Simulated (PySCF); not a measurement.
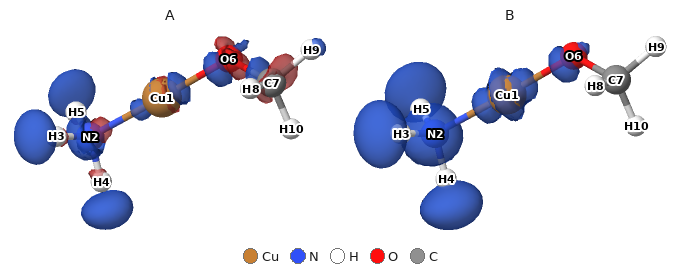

*Cu(NH3)(OMe) (CH6CuNO). The Fukui function f⁺ from two separate SCF calculations and the density of the LUMO, at ±0.02 e/Å³ (blue positive, red negative).*

PySCF calculation, B3LYP/def2-TZVP, gas phase; geometry: GFN2-xTB. This is a single-reference result, which may miss multireference character in this system. No frequency check shows the geometry to be a minimum. GFN2-xTB bond lengths at metals and heavier atoms can be off by up to 0.1 Å and shapes distorted, which carries into these values.

Input script:

```python
import numpy as np
from pyscf import gto, scf, dft
from pyscf.scf import atom_ks, atom_hf
from scipy.linalg import block_diag

def solve(mol, dm0=None, hcore=None):
    mf = (dft.UKS if mol.spin else dft.RKS)(mol, xc='b3lyp')
    mf.grids.level = 3
    mf = mf.density_fit(auxbasis='def2-universal-jkfit')
    mf.conv_tol, mf.max_cycle = 1e-8, 80
    if hcore is not None:
        mf.get_hcore = lambda *args: hcore
    mf.kernel(dm0)
    if not mf.converged:
        mf = mf.newton().run(mf.mo_coeff, mf.mo_occ, max_cycle=30)
    assert mf.converged, 'SCF not converged'
    return mf

mol = gto.M(atom='''
Cu    -0.35289     0.10446     0.00632
N     -2.17789    -0.25242    -0.00752
H     -2.46844    -0.56637     0.91438
H     -2.36645    -0.97048    -0.70139
H     -2.65754     0.60951    -0.25365
O      1.33563     0.50832    -0.01132
C      2.37280    -0.40502    -0.00093
H      2.41530    -0.98078     0.93871
H      3.32186     0.13948    -0.10247
H      2.31251    -1.13022    -0.83001
''', basis='def2-tzvp', charge=0, spin=0, verbose=4)
mf = solve(mol)
out = dict(e0=mf.e_tot, dm0=mf.make_rdm1(), c=mf.mo_coeff, occ=mf.mo_occ, eps=mf.mo_energy)
for name, dq, spin in [('cation', 1, 1), ('anion', -1, 1)]:
    ion = mol.copy().set(charge=mol.charge + dq, spin=spin).build()
    mi = solve(ion)
    if spin and dq > 0 and mol.nao < 130:
        c, _, stable, _ = mi.stability(return_status=True)
        if not stable:
            mi = solve(ion, mi.make_rdm1(c, mi.mo_occ))
    print(name, 'vertical energy change / eV', (mi.e_tot - mf.e_tot) * 27.211386)
    out.update({'e_' + name: mi.e_tot, 'dm_' + name: mi.make_rdm1(), 's2_' + name: mi.spin_square()[0], 'eps_' + name: mi.mo_energy, 'occ_' + name: mi.mo_occ})
# spherically averaged free atoms, for the promolecule
atm = atom_ks.get_atm_nrks(mol, xc='b3lyp')
pro = block_diag(*[(atm[a[0]][2] * atm[a[0]][3]) @ atm[a[0]][2].T for a in mol._atom])
np.savez('result.npz', pro=pro, **out)
```

Command:

```sh
OMP_NUM_THREADS=1 python input.py
```

The run took 4.6 min on 1 thread of Intel(R) Xeon(R) Processor @ 2.50GHz (Skylake/Cascade Lake), on a shared host, peak memory 0.83 GiB.

Partitions, critical points and surface values were worked out afterwards from this run's density.

Question: Which panel is which, and how good is the frozen-orbital picture?

Answer: A is f⁺ (it has negative regions), B the LUMO density. The LUMO lies on Cu1 (24 %), H3, H4 and H5 (18 % each) and N2 (17 %); f⁺ (Hirshfeld-condensed) is largest on Cu1 (0.27), H3 (0.17) and H4 (0.17); the vertical electron affinity is −0.74 eV (the stability of the anion's solution wasn't checked; negative, but this basis has no diffuse functions, so it doesn't show that the anion is unbound). Relaxation shifts 11 % of the electron between atoms. The orbital energy is −0.90 eV.
